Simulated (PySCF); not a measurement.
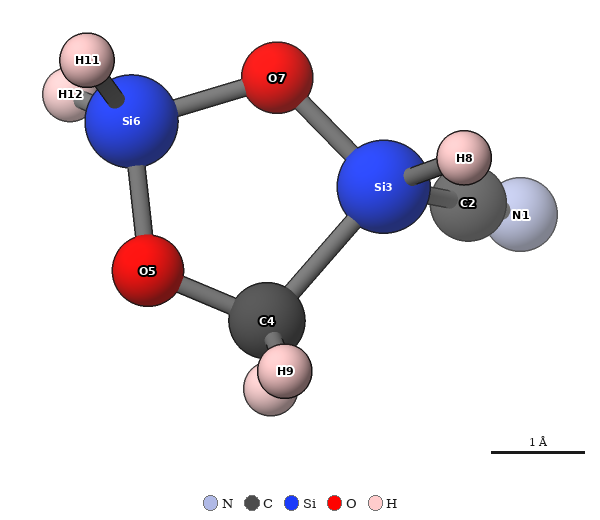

**Figure 1.** The input geometry (ball-and-stick view, seen at a tilt; atoms are numbered from 1 in the order of the input). Bond lengths as drawn: C–H 1.07 to 1.12 Å, C–N 1.13 Å, C–O 1.39 Å, C–Si 1.86 to 1.93 Å, H–Si 1.44 to 1.46 Å and O–Si 1.64 to 1.65 Å.

## Run report: C₂H₅NO₂Si₂, geometry relaxation

System: C₂H₅NO₂Si₂.
Method: PBE0-D3(BJ)/def2-SVP geometry optimisation, gas phase (PySCF 2.14.0).

## Input
```
{"job": {"xc": "PBE0", "basis": "def2-SVP", "d3": "d3bj", "grid": 1, "shake": 0.01, "kind": "geom"}, "charge": 0, "multiplicity": 1}
N     -3.282080     0.328700     1.262760
C     -2.280350     0.554580     0.795840
Si    -0.646180     0.928150    -0.001180
C     -0.117130    -0.463500    -1.231030
O      1.052990    -1.044220    -0.757320
Si     1.657540    -0.523890     0.670120
O      0.576890     0.655250     1.064970
H     -0.532740     2.297250    -0.502470
H      0.034240    -0.095960    -2.221510
H     -0.899530    -1.265180    -1.288580
H      2.924260     0.138650     0.486070
H      1.551780    -1.538090     1.713300
```

The first line tells a small driver script what to run in PySCF; the rest is the geometry in Å.

Hardware: 1 CPU thread, shared host.

Command:
```bash
OMP_NUM_THREADS=1 python <driver script> task.json out
```

## Log
```
step   0  E = -862.53979354  max force = 0.075866
step   1  E = -862.55012273  max force = 0.007195
step   2  E = -862.55081485  max force = 0.002773
step   3  E = -862.55092506  max force = 0.001291
step   4  E = -862.55094582  max force = 0.000697
step   5  E = -862.55096274  max force = 0.000815
step   6  E = -862.55097163  max force = 0.000822
step   7  E = -862.55097584  max force = 0.000360
optimisation converged
```

## Trajectory as extended XYZ (Å, eV, eV/Å), 8 frames, from step=0 to step=7
```
12
Properties=species:S:1:pos:R:3:forces:R:3 step=0 energy=-23470.90328
N    -3.2821    0.3287    1.2628   -3.9012  -0.9313   1.8219
C    -2.2803    0.5546    0.7958    3.8658   1.1297  -1.9089
Si   -0.6462    0.9282   -0.0012    0.4136  -0.6934  -0.3021
C    -0.1171   -0.4635   -1.2310   -1.6434  -0.7391   0.6388
O     1.0530   -1.0442   -0.7573    0.5090  -0.5791  -0.5668
Si    1.6575   -0.5239    0.6701   -0.0565   0.0293   0.6656
O     0.5769    0.6552    1.0650   -0.4362   0.8156   0.8488
H    -0.5327    2.2973   -0.5025   -0.3998   0.4112  -0.1385
H     0.0342   -0.0960   -2.2215    0.1225   0.4759  -1.2532
H    -0.8995   -1.2652   -1.2886    0.1728   0.5095  -0.0977
H     2.9243    0.1386    0.4861    1.0088   0.0664  -0.0020
H     1.5518   -1.5381    1.7133    0.3446  -0.4948   0.2941
12
Properties=species:S:1:pos:R:3:forces:R:3 step=1 energy=-23471.18435
N    -3.1955    0.1252    1.1118    0.3388   0.1472  -0.2039
C    -2.1703    0.3760    0.6230   -0.3700  -0.3239   0.2949
Si   -0.5194    0.6846   -0.1657   -0.1303   0.0034  -0.1679
C    -0.0411   -0.6911   -1.4131    0.3474   0.1399  -0.1138
O     1.1718   -1.2720   -0.9312   -0.2737   0.1196  -0.0836
Si    1.8013   -0.7500    0.5268   -0.0076   0.0655   0.0387
O     0.6946    0.4586    0.9453    0.2420  -0.1401  -0.0447
H    -0.6277    2.0627   -0.7021    0.1746   0.0325   0.0073
H     0.1226   -0.2846   -2.4346   -0.0153  -0.0620   0.2518
H    -0.8220   -1.4600   -1.5046   -0.0729  -0.1073   0.0477
H     3.1717   -0.1944    0.3636   -0.0827   0.0874  -0.0528
H     1.8458   -1.8447    1.5303   -0.1503   0.0379   0.0264
12
Properties=species:S:1:pos:R:3:forces:R:3 step=2 energy=-23471.20318
N    -3.1799    0.0981    1.1190    0.0427   0.0496  -0.0497
C    -2.1587    0.3523    0.6301   -0.0108  -0.1236   0.0679
Si   -0.5144    0.6864   -0.1722   -0.1426   0.0706  -0.0377
C    -0.0411   -0.6862   -1.4153    0.0824  -0.0563  -0.0245
O     1.1605   -1.2738   -0.9336   -0.0504   0.0220  -0.0304
Si    1.7953   -0.7510    0.5212    0.0027   0.0440   0.0791
O     0.7056    0.4651    0.9327    0.0978  -0.0218  -0.0040
H    -0.5921    2.0714   -0.6986    0.0599  -0.0020   0.0103
H     0.1252   -0.2814   -2.4295   -0.0061  -0.0046   0.0279
H    -0.8272   -1.4563   -1.5008   -0.0120   0.0170   0.0084
H     3.1599   -0.1886    0.3505   -0.0176   0.0101  -0.0354
H     1.7987   -1.8256    1.5460   -0.0462  -0.0050  -0.0118
12
Properties=species:S:1:pos:R:3:forces:R:3 step=3 energy=-23471.20618
N    -3.1706    0.0812    1.1218   -0.0438   0.0089   0.0013
C    -2.1500    0.3375    0.6350    0.0664  -0.0276   0.0008
Si   -0.5134    0.6913   -0.1747   -0.0532   0.0327  -0.0115
C    -0.0408   -0.6841   -1.4161    0.0039  -0.0425   0.0205
O     1.1553   -1.2747   -0.9315   -0.0046  -0.0021  -0.0235
Si    1.7917   -0.7491    0.5219   -0.0012   0.0094   0.0405
O     0.7135    0.4759    0.9256    0.0341   0.0153   0.0037
H    -0.5779    2.0782   -0.6961   -0.0038  -0.0009   0.0068
H     0.1261   -0.2815   -2.4293    0.0057   0.0075  -0.0250
H    -0.8318   -1.4497   -1.4979   -0.0084   0.0147  -0.0056
H     3.1579   -0.1963    0.3394    0.0046  -0.0076  -0.0025
H     1.7716   -1.8183    1.5514    0.0002  -0.0079  -0.0054
12
Properties=species:S:1:pos:R:3:forces:R:3 step=4 energy=-23471.20675
N    -3.1661    0.0756    1.1235   -0.0289   0.0040  -0.0002
C    -2.1446    0.3319    0.6384    0.0358  -0.0076   0.0048
Si   -0.5129    0.6946   -0.1755    0.0003   0.0060  -0.0079
C    -0.0411   -0.6828   -1.4167   -0.0098  -0.0144   0.0174
O     1.1531   -1.2750   -0.9311    0.0009  -0.0020  -0.0116
Si    1.7905   -0.7489    0.5225   -0.0061  -0.0040   0.0098
O     0.7192    0.4831    0.9213    0.0103   0.0174  -0.0045
H    -0.5788    2.0819   -0.6950   -0.0171   0.0002   0.0051
H     0.1261   -0.2815   -2.4308    0.0066   0.0029  -0.0121
H    -0.8351   -1.4455   -1.4973   -0.0033   0.0082  -0.0064
H     3.1601   -0.2058    0.3371    0.0051  -0.0073   0.0067
H     1.7612   -1.8170    1.5531    0.0062  -0.0033  -0.0011
12
Properties=species:S:1:pos:R:3:forces:R:3 step=5 energy=-23471.20721
N    -3.1597    0.0711    1.1275    0.0003   0.0017  -0.0059
C    -2.1366    0.3263    0.6446   -0.0081   0.0050   0.0133
Si   -0.5114    0.6988   -0.1766    0.0419  -0.0160  -0.0003
C    -0.0418   -0.6805   -1.4179   -0.0169   0.0139   0.0042
O     1.1502   -1.2756   -0.9319    0.0080  -0.0006   0.0078
Si    1.7890   -0.7502    0.5223   -0.0071  -0.0144  -0.0192
O     0.7286    0.4932    0.9140   -0.0107   0.0137  -0.0135
H    -0.5859    2.0863   -0.6937   -0.0195   0.0010   0.0018
H     0.1261   -0.2806   -2.4331    0.0056  -0.0013   0.0058
H    -0.8394   -1.4394   -1.4978   -0.0001  -0.0006  -0.0054
H     3.1647   -0.2226    0.3372    0.0022  -0.0036   0.0090
H     1.7478   -1.8162    1.5548    0.0044   0.0010   0.0024
12
Properties=species:S:1:pos:R:3:forces:R:3 step=6 energy=-23471.20745
N    -3.1536    0.0700    1.1332    0.0137  -0.0004  -0.0055
C    -2.1295    0.3237    0.6514   -0.0234   0.0089   0.0116
Si   -0.5093    0.7018   -0.1775    0.0423  -0.0185   0.0065
C    -0.0427   -0.6781   -1.4193   -0.0171   0.0194  -0.0052
O     1.1475   -1.2766   -0.9335    0.0100  -0.0007   0.0170
Si    1.7878   -0.7528    0.5211   -0.0027  -0.0154  -0.0253
O     0.7374    0.5010    0.9067   -0.0162   0.0088  -0.0130
H    -0.5947    2.0892   -0.6930   -0.0118   0.0006  -0.0011
H     0.1266   -0.2784   -2.4346    0.0043  -0.0013   0.0117
H    -0.8428   -1.4342   -1.4999    0.0018  -0.0035  -0.0041
H     3.1690   -0.2390    0.3387   -0.0005  -0.0002   0.0049
H     1.7359   -1.8161    1.5560   -0.0002   0.0021   0.0025
12
Properties=species:S:1:pos:R:3:forces:R:3 step=7 energy=-23471.20757
N    -3.1480    0.0713    1.1402    0.0118  -0.0023  -0.0005
C    -2.1238    0.3239    0.6580   -0.0158   0.0081   0.0029
Si   -0.5070    0.7037   -0.1778    0.0185  -0.0096   0.0082
C    -0.0439   -0.6757   -1.4207   -0.0111   0.0102  -0.0069
O     1.1448   -1.2781   -0.9352    0.0055  -0.0023   0.0144
Si    1.7866   -0.7564    0.5191    0.0024  -0.0093  -0.0151
O     0.7445    0.5059    0.9007   -0.0099   0.0043  -0.0058
H    -0.6015    2.0906   -0.6931   -0.0017  -0.0002  -0.0025
H     0.1275   -0.2752   -2.4351    0.0028   0.0011   0.0077
H    -0.8456   -1.4300   -1.5032    0.0019  -0.0021  -0.0029
H     3.1720   -0.2530    0.3397   -0.0016   0.0012  -0.0003
H     1.7259   -1.8167    1.5568   -0.0029   0.0010   0.0007
```

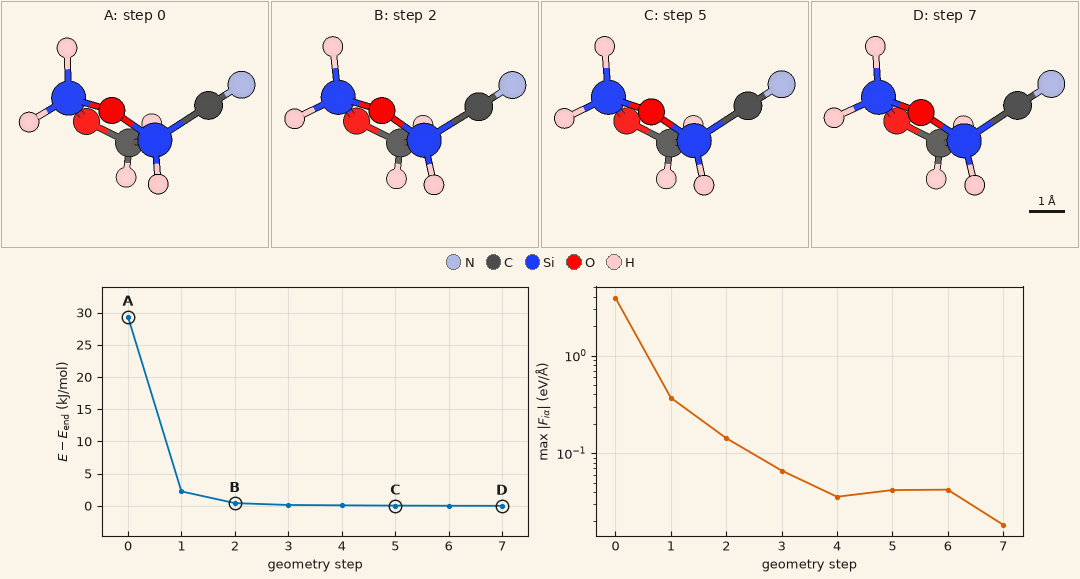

**Figure 2.** Frames of the relaxation (ball-and-stick view, seen at a tilt) above the curves, on which the letters mark them (steps are counted from 0).

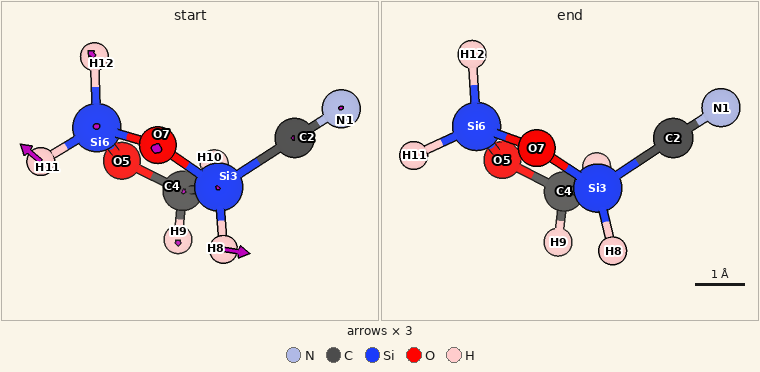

**Figure 3.** Before (left) and after (right) the relaxation, at one scale (ball-and-stick view, seen at a tilt). The pink arrows give the displacements, magnified 3 times. The largest moves after the best rigid fit, 0.20 Å, are those of H8 and H11. Largest moves by element: H 0.20 Å, O 0.10 Å, Si 0.05 Å, C 0.03 Å, N 0.03 Å. Among the contacts that change: Si6–H11 1.441 → 1.485 Å, O5–Si6 1.635 → 1.673 Å, C4–H9 1.067 → 1.104 Å, Si6–O7 1.647 → 1.681 Å. Among the angles that change: H11–Si6–H12 118.3° → 111.4°, C2–Si3–H8 113.8° → 107.0°, O7–Si6–H11 106.1° → 110.6°. The energy falls by 29.4 kJ/mol in 7 geometry steps. The largest force component goes from 3.9 to 0.018 eV/Å. (Atoms are counted from 1 in the order of the input.)

## Key numbers

```tsv
quantity	value
outcome	converged
total energy	−862.550976 hartree
dipole moment	3.06 D
point group	C1
wall time	60 s
peak memory	0.56 GiB
```

Hardware used: one thread of Arm Neoverse V1. The machine was shared with other jobs.
